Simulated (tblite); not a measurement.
**C8H15Al: geometry relaxation (part 1 of 4)**

System: C8H15Al.
Method: GFN2-xTB geometry optimisation, gas phase (tblite 0.8.0).

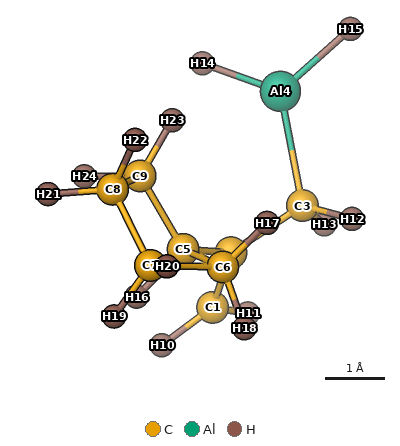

The structure as given in the input (ball-and-stick view, seen at a tilt; atoms are numbered from 1 in the order of the input). Sticks mark near contacts.

**Input**
```
{"job": {"kind": "relax", "xc": "GFN2-xTB", "basis": "xTB"}, "charge": 0, "multiplicity": 1}
C      0.993200    -2.253100    -0.956100
C      0.862700    -1.060000    -0.303200
C      2.094700    -0.641200     0.432600
Al     2.826300     1.092200    -0.207900
C     -0.414800    -0.403300    -0.353700
C     -1.142200    -0.210200     0.957900
C     -2.433800     0.347300     0.398900
C     -1.920000     1.420900    -0.531400
C     -0.510300     0.951500    -0.950500
H      0.138400    -2.647000    -1.510300
H      1.921100    -2.799700    -0.922400
H      1.941900    -0.666200     1.540800
H      2.887900    -1.399300     0.245400
H      2.845900     1.394100    -1.768300
H      3.810600     1.946000     0.727000
H     -1.110300    -1.059000    -0.963300
H     -0.625700     0.479400     1.642300
H     -1.370700    -1.206300     1.383900
H     -2.930600    -0.466000    -0.156500
H     -3.077400     0.747500     1.215600
H     -2.594700     1.524000    -1.402100
H     -1.825300     2.391700     0.023300
H      0.206100     1.715600    -0.633400
H     -0.584400     0.821200    -2.067600
```

The first line tells a small driver script what to run in tblite; the rest is the geometry in Å.

Hardware: 1 CPU thread, shared host.

Launched with:
```bash
OMP_NUM_THREADS=1 python <driver script> task.json out
```

**The program's output**
```
step      E/eV     max force
  0    -701.77823    4.211
  1    -702.07662    2.752
  2    -702.18517    0.901
  3    -702.26357    0.642
  4    -702.34896    0.647
  5    -702.37878    0.431
  6    -702.40555    0.297
  7    -702.42040    0.313
  8    -702.43431    0.259
  9    -702.44640    0.230
 10    -702.46112    0.266
 11    -702.48000    0.305
 12    -702.50353    0.444
 13    -702.52706    0.412
 14    -702.54592    0.251
 15    -702.55976    0.222
 16    -702.57219    0.260
 17    -702.58472    0.289
 18    -702.59791    0.312
 19    -702.61228    0.321
 20    -702.62632    0.293
 21    -702.63738    0.213
 22    -702.64472    0.178
 23    -702.64971    0.155
 24    -702.65389    0.197
 25    -702.65806    0.194
 26    -702.66253    0.149
 27    -702.66724    0.149
 28    -702.67154    0.127
 29    -702.67475    0.107
 30    -702.67695    0.095
 31    -702.67870    0.091
 32    -702.68046    0.103
 33    -702.68219    0.086
 34    -702.68376    0.088
 35    -702.68522    0.081
 36    -702.68661    0.090
 37    -702.68789    0.098
 38    -702.68900    0.067
 39    -702.69005    0.082
 40    -702.69118    0.084
 41    -702.69258    0.104
 42    -702.69399    0.110
 43    -702.69522    0.067
 44    -702.69621    0.075
 45    -702.69709    0.058
 46    -702.69790    0.079
 47    -702.69864    0.069
 48    -702.69926    0.053
 49    -702.69981    0.045
 50    -702.70036    0.046
 51    -702.70098    0.057
 52    -702.70167    0.063
 53    -702.70236    0.063
 54    -702.70298    0.056
 55    -702.70355    0.051
 56    -702.70413    0.053
 57    -702.70470    0.047
 58    -702.70522    0.046
 59    -702.70572    0.050
 60    -702.70630    0.059
 61    -702.70705    0.067
 62    -702.70796    0.064
 63    -702.70893    0.070
 64    -702.70996    0.071
 65    -702.71123    0.092
 66    -702.71307    0.124
 67    -702.71563    0.120
 68    -702.71848    0.117
 69    -702.72147    0.130
 70    -702.72352    0.157
 71    -702.72609    0.146
 72    -702.72837    0.105
 73    -702.73152    0.073
 74    -702.73325    0.078
 75    -702.73561    0.090
 76    -702.73717    0.064
 77    -702.73843    0.065
 78    -702.73928    0.062
 79    -702.74010    0.065
 80    -702.74080    0.071
 81    -702.74146    0.077
 82    -702.74197    0.065
 83    -702.74233    0.043
 84    -702.74259    0.032
 85    -702.74283    0.031
 86    -702.74305    0.038
 87    -702.74323    0.037
 88    -702.74336    0.031
 89    -702.74346    0.025
 90    -702.74355    0.022
 91    -702.74364    0.023
 92    -702.74373    0.025
 93    -702.74381    0.027
 94    -702.74389    0.024
 95    -702.74396    0.020
 96    -702.74403    0.021
 97    -702.74410    0.028
 98    -702.74419    0.034
 99    -702.74431    0.035
100    -702.74446    0.031
101    -702.74459    0.024
102    -702.74468    0.023
103    -702.74477    0.022
104    -702.74488    0.024
105    -702.74500    0.026
106    -702.74512    0.025
107    -702.74523    0.025
108    -702.74533    0.029
109    -702.74547    0.031
110    -702.74564    0.025
111    -702.74578    0.027
112    -702.74590    0.028
113    -702.74603    0.026
114    -702.74620    0.025
115    -702.74639    0.028
116    -702.74661    0.028
117    -702.74682    0.035
118    -702.74706    0.035
119    -702.74733    0.040
120    -702.74766    0.041
121    -702.74805    0.062
122    -702.74879    0.102
123    -702.74974    0.106
124    -702.75082    0.063
125    -702.75146    0.072
126    -702.75234    0.059
127    -702.75301    0.087
128    -702.75392    0.077
129    -702.75482    0.037
130    -702.75550    0.046
131    -702.75622    0.052
132    -702.75691    0.067
133    -702.75746    0.056
134    -702.75789    0.053
135    -702.75822    0.045
136    -702.75863    0.039
137    -702.75893    0.030
138    -702.75918    0.026
139    -702.75938    0.026
140    -702.75953    0.022
141    -702.75964    0.019
142    -702.75971    0.016
143    -702.75976    0.013
144    -702.75981    0.014
145    -702.75984    0.015
146    -702.75988    0.011
147    -702.75991    0.009
```

**Trajectory as extended XYZ (Å, eV, eV/Å), 34 of the 148 frames kept, from step=0 to step=147**
```
24
Properties=species:S:1:pos:R:3:forces:R:3 step=0 energy=-701.77823
C     0.9932   -2.2531   -0.9561   -0.7650   1.3520   0.4620
C     0.8627   -1.0600   -0.3032    2.2460  -3.4170  -1.0080
C     2.0947   -0.6412    0.4326   -0.0070   0.5100   0.8220
Al    2.8263    1.0922   -0.2079    0.6020   0.1970  -0.2630
C    -0.4148   -0.4033   -0.3537   -1.1130  -0.5130   0.0800
C    -1.1422   -0.2102    0.9579   -0.5410  -1.3210   0.5530
C    -2.4338    0.3473    0.3989   -0.5820   0.3280   1.1910
C    -1.9200    1.4209   -0.5314   -0.3630   1.1910  -0.0560
C    -0.5103    0.9515   -0.9505   -1.2570   0.8710  -2.3030
H     0.1384   -2.6470   -1.5103    0.5860  -0.0770   0.1100
H     1.9211   -2.7997   -0.9224   -0.2560  -0.1230  -0.2000
H     1.9419   -0.6662    1.5408   -0.0840   0.0710  -0.4610
H     2.8879   -1.3993    0.2454   -0.3410   0.2980   0.1070
H     2.8459    1.3941   -1.7683   -0.0890   0.1160   0.4320
H     3.8106    1.9460    0.7270   -0.4110  -0.1090  -0.3140
H    -1.1103   -1.0590   -0.9633    0.7620   0.4470   0.4150
H    -0.6257    0.4794    1.6423   -0.2210  -0.4160  -0.1680
H    -1.3707   -1.2063    1.3839    0.4880   0.5680   0.4580
H    -2.9306   -0.4660   -0.1565   -0.1500   0.5130   0.3580
H    -3.0774    0.7475    1.2156    0.1110  -0.3170  -0.7220
H    -2.5947    1.5240   -1.4021    0.3590   0.3250   0.4580
H    -1.8253    2.3917    0.0233   -0.3720  -0.6750  -0.6180
H     0.2061    1.7156   -0.6334    0.4790  -0.3820  -0.1730
H    -0.5844    0.8212   -2.0676    0.9190   0.5620   0.8370
24
Properties=species:S:1:pos:R:3:forces:R:3 step=4 energy=-702.34896
C     0.9949   -2.2732   -0.9716   -0.0230   0.3360   0.1960
C     0.9076   -1.1240   -0.3067    0.0270  -0.0080  -0.1710
C     2.0992   -0.6124    0.4511   -0.2440  -0.0150  -0.0610
Al    2.8709    1.0965   -0.2265   -0.0680  -0.2150   0.0480
C    -0.4100   -0.4170   -0.3516   -0.3140  -0.0520  -0.0540
C    -1.1640   -0.2509    0.9652    0.1160  -0.2090   0.0380
C    -2.4402    0.3652    0.4323   -0.1950   0.0050   0.1400
C    -1.9439    1.4431   -0.5270    0.1540   0.0780  -0.0600
C    -0.5616    0.9739   -0.9932    0.5010  -0.3670  -0.1830
H     0.1629   -2.6673   -1.5206   -0.0030  -0.1710  -0.1490
H     1.9046   -2.8292   -0.9503    0.2280  -0.3800  -0.1690
H     1.9219   -0.6578    1.5343   -0.1380   0.1510   0.0170
H     2.8760   -1.3681    0.2658    0.2280   0.0300   0.1410
H     2.8394    1.4104   -1.7339    0.0050   0.1810  -0.0700
H     3.7758    1.9421    0.6981   -0.0010   0.1590  -0.0380
H    -1.0689   -1.0526   -0.9512    0.0660  -0.1910  -0.1200
H    -0.6453    0.4327    1.6298    0.1050   0.0290   0.1780
H    -1.3391   -1.2085    1.4538    0.0660   0.0520   0.1300
H    -2.9554   -0.4139   -0.1219   -0.3230  -0.0180  -0.0580
H    -3.1052    0.7452    1.1997   -0.0680   0.1210   0.1090
H    -2.5971    1.5639   -1.3823   -0.2550   0.1230  -0.0390
H    -1.8569    2.3891   -0.0062   -0.0830   0.2390   0.0310
H     0.2314    1.6628   -0.6651    0.0980  -0.0740   0.0110
H    -0.5089    0.8699   -2.0810    0.1220   0.1970   0.1340
24
Properties=species:S:1:pos:R:3:forces:R:3 step=9 energy=-702.44640
C     1.0122   -2.2910   -0.9814    0.0410  -0.0240  -0.0510
C     0.9089   -1.1385   -0.3262   -0.0350  -0.1830   0.0480
C     2.0773   -0.6149    0.4523    0.0220   0.0530  -0.0350
Al    2.8702    1.0757   -0.2301   -0.0290   0.2180  -0.0690
C    -0.4294   -0.4480   -0.3621    0.0970   0.0190  -0.0440
C    -1.1694   -0.2660    0.9719   -0.0030   0.0140  -0.1440
C    -2.4554    0.3737    0.4451    0.0920   0.0590  -0.0270
C    -1.9308    1.4527   -0.5310   -0.0690  -0.0880   0.0980
C    -0.5378    0.9519   -0.9971   -0.1170   0.0330   0.1430
H     0.1892   -2.6958   -1.5414   -0.0540  -0.0680  -0.1010
H     1.9111   -2.8828   -0.9900    0.0770   0.0310   0.0040
H     1.8773   -0.6190    1.5327   -0.1420   0.0760  -0.0120
H     2.9001   -1.3414    0.3101   -0.0730  -0.0190   0.1260
H     2.8394    1.4549   -1.7347    0.0080   0.0540   0.0380
H     3.7626    1.9728    0.6781   -0.0520  -0.0040  -0.0650
H    -1.0614   -1.0996   -0.9776   -0.0640   0.0230   0.0630
H    -0.6345    0.4152    1.6442   -0.0450  -0.0460  -0.1860
H    -1.3222   -1.2093    1.4960   -0.0970   0.0010  -0.0700
H    -3.0216   -0.3853   -0.1094    0.0580   0.1490   0.1150
H    -3.1140    0.7744    1.2173    0.1590   0.0740  -0.0140
H    -2.6230    1.5905   -1.3657    0.1400  -0.0810   0.0130
H    -1.8680    2.4158   -0.0197    0.1460  -0.0730  -0.0110
H     0.2693    1.6249   -0.6568   -0.0420  -0.1530   0.1570
H    -0.4616    0.9089   -2.0834   -0.0180  -0.0650   0.0220
24
Properties=species:S:1:pos:R:3:forces:R:3 step=13 energy=-702.52706
C     1.0381   -2.3371   -1.0221   -0.0880   0.1130   0.0980
C     0.9037   -1.2013   -0.3395    0.0390   0.2020  -0.0750
C     2.0483   -0.6116    0.4454   -0.1240   0.1100  -0.0460
Al    2.8310    1.1188   -0.2505   -0.0680  -0.1180   0.0140
C    -0.4422   -0.5008   -0.3880   -0.0550  -0.0300   0.1120
C    -1.1756   -0.2816    0.9440    0.0370  -0.2380   0.1020
C    -2.4481    0.3989    0.4571    0.0150   0.0110   0.1620
C    -1.9121    1.4484   -0.5152    0.2140   0.0680  -0.1500
C    -0.5308    0.9270   -0.9681    0.2360  -0.2880  -0.1770
H     0.2176   -2.7439   -1.5918    0.0520  -0.0310  -0.0200
H     1.9441   -2.9195   -1.0307    0.0490   0.0850   0.0180
H     1.7696   -0.5339    1.5121   -0.0040   0.0440  -0.1500
H     2.9008   -1.3207    0.4148   -0.2430   0.0220   0.0430
H     2.8437    1.5354   -1.7419   -0.0650   0.0260  -0.0060
H     3.7399    2.0200    0.6402   -0.0960  -0.0420   0.0040
H    -1.0906   -1.1539   -0.9958    0.0890   0.2090   0.0830
H    -0.6217    0.3981    1.5978    0.0580  -0.0340  -0.1050
H    -1.3508   -1.2039    1.4881   -0.1010  -0.1720   0.0240
H    -3.0847   -0.3176   -0.0674    0.0770  -0.0150   0.0300
H    -3.0446    0.8452    1.2464    0.0060   0.0390   0.1900
H    -2.5991    1.5760   -1.3461    0.0380   0.0280  -0.2110
H    -1.8122    2.4173   -0.0318    0.0250   0.0630   0.0910
H     0.2991    1.5421   -0.5625   -0.1590  -0.0960  -0.0300
H    -0.4350    0.9182   -2.0533    0.0690   0.0430  -0.0010
24
Properties=species:S:1:pos:R:3:forces:R:3 step=18 energy=-702.59791
C     1.0517   -2.3530   -1.0374    0.0430   0.1060  -0.0180
C     0.8944   -1.2127   -0.3698   -0.1400  -0.0910   0.1010
C     1.9980   -0.5842    0.4259   -0.0110   0.0120   0.0300
Al    2.7845    1.1304   -0.2730    0.0610   0.1070  -0.0990
C    -0.4610   -0.5492   -0.3902   -0.0650   0.1060  -0.1470
C    -1.1828   -0.3270    0.9471    0.0560   0.0550  -0.1200
C    -2.4296    0.4289    0.4888    0.0540  -0.0350  -0.0030
C    -1.8653    1.4457   -0.5223   -0.1040  -0.0580   0.1060
C    -0.5024    0.8735   -0.9645   -0.0610   0.1520   0.0890
H     0.2600   -2.7828   -1.6262   -0.0840  -0.0060   0.0160
H     1.9741   -2.9057   -1.0543    0.1340   0.0740   0.0450
H     1.6685   -0.4424    1.4654   -0.0980   0.0970   0.0430
H     2.8311   -1.3001    0.5049   -0.0030  -0.0720  -0.0710
H     2.8208    1.6053   -1.7498   -0.1110  -0.0520   0.0020
H     3.6872    2.0413    0.6159   -0.1100  -0.0920   0.0560
H    -1.1115   -1.1698   -1.0091   -0.0790  -0.1100  -0.0590
H    -0.5849    0.3587    1.5529    0.0130  -0.2390   0.2000
H    -1.3997   -1.2495    1.4884    0.0480   0.1270  -0.0360
H    -3.1127   -0.2599   -0.0150    0.0100   0.0430   0.0820
H    -2.9675    0.9062    1.3114    0.0850  -0.0420  -0.0940
H    -2.5423    1.5704   -1.3693    0.0730   0.0120   0.0440
H    -1.7501    2.4175   -0.0385    0.0460  -0.0160  -0.1170
H     0.3071    1.4578   -0.4945    0.1330   0.0340  -0.1070
H    -0.3795    0.9204   -2.0460    0.1100  -0.1120   0.0570
24
Properties=species:S:1:pos:R:3:forces:R:3 step=22 energy=-702.64472
C     1.0678   -2.3465   -1.0524    0.0040  -0.0510  -0.0330
C     0.8642   -1.2213   -0.3767    0.0940  -0.0350   0.0130
C     1.9520   -0.5630    0.4166    0.0000  -0.0230   0.0100
Al    2.7535    1.1417   -0.3054   -0.0900  -0.0520   0.0310
C    -0.4897   -0.5723   -0.4122    0.0960  -0.0630   0.0740
C    -1.1800   -0.3529    0.9391   -0.0010  -0.0350  -0.0170
C    -2.4047    0.4470    0.5115    0.0230   0.0580  -0.0240
C    -1.8380    1.4401   -0.5180    0.1090   0.0900  -0.0810
C    -0.4850    0.8586   -0.9555    0.0900  -0.0910  -0.0320
H     0.2856   -2.8047   -1.6354    0.0130  -0.0130   0.0040
H     2.0158   -2.8589   -1.0564    0.0170   0.0470   0.0030
H     1.5798   -0.3515    1.4327    0.0450   0.0220  -0.0130
H     2.7624   -1.2972    0.5500    0.0010   0.0310   0.0280
H     2.7710    1.6427   -1.7654   -0.0700  -0.0260  -0.0880
H     3.6214    2.0334    0.6203   -0.0210  -0.0210   0.0660
H    -1.1444   -1.1972   -1.0354    0.0410   0.1260   0.0610
H    -0.5457    0.2733    1.5730   -0.0480  -0.0960   0.0290
H    -1.4270   -1.2680    1.4759    0.0090  -0.0320  -0.0940
H    -3.1283   -0.2186    0.0392   -0.0240   0.0180   0.0180
H    -2.8911    0.9408    1.3499   -0.0310   0.0650  -0.0030
H    -2.4848    1.5681   -1.3829   -0.1670  -0.0440   0.0430
H    -1.6957    2.4184   -0.0663   -0.0360   0.1170   0.0310
H     0.3429    1.4127   -0.4741    0.0160  -0.0010  -0.0380
H    -0.3136    0.8952   -2.0311   -0.0700   0.0100   0.0130
24
Properties=species:S:1:pos:R:3:forces:R:3 step=27 energy=-702.66724
C     1.0816   -2.3532   -1.0618    0.0060   0.0720   0.0650
C     0.8675   -1.2359   -0.3769   -0.0540   0.0390   0.0290
C     1.9382   -0.5619    0.4159    0.0550   0.0070   0.0060
Al    2.7149    1.1409   -0.3195    0.0270   0.0590  -0.0390
C    -0.4819   -0.5829   -0.4071   -0.0740   0.1130  -0.0640
C    -1.1825   -0.3695    0.9371    0.0350  -0.0390   0.0050
C    -2.3854    0.4714    0.5177    0.0120  -0.0570   0.1050
C    -1.8121    1.4529   -0.5245   -0.0680  -0.0640   0.0820
C    -0.4646    0.8474   -0.9559   -0.0410   0.0680  -0.0170
H     0.3028   -2.8204   -1.6390    0.0290  -0.0410  -0.0350
H     2.0452   -2.8292   -1.0610    0.0480  -0.1000  -0.0550
H     1.5544   -0.3048    1.4170    0.0310  -0.0380   0.0020
H     2.7410   -1.2902    0.5835    0.1030  -0.0210   0.0700
H     2.7208    1.6445   -1.7922   -0.0460  -0.0440   0.0610
H     3.5773    2.0164    0.6423   -0.0750  -0.0420  -0.0420
H    -1.1488   -1.1814   -1.0357    0.0220  -0.0500  -0.0230
H    -0.5376    0.2093    1.6004   -0.0340   0.0150   0.0410
H    -1.4468   -1.2996    1.4381   -0.0780  -0.0120  -0.0560
H    -3.1347   -0.1838    0.0673    0.0240   0.0820  -0.0430
H    -2.8567    0.9772    1.3587    0.0320   0.0630   0.0070
H    -2.4950    1.5546   -1.3686    0.0690   0.0150  -0.0030
H    -1.6782    2.4423   -0.0834    0.0200  -0.0440  -0.0660
H     0.3710    1.3955   -0.4786   -0.0220   0.0230  -0.0390
H    -0.3021    0.8802   -2.0327   -0.0200  -0.0050   0.0090
```

Cost: the GFN2-xTB geometry optimisation behind this (24 atoms in its input) took 2.4 s on one thread of Arm Neoverse N1, with a peak memory of 0.18 GiB. The machine was shared with other jobs.
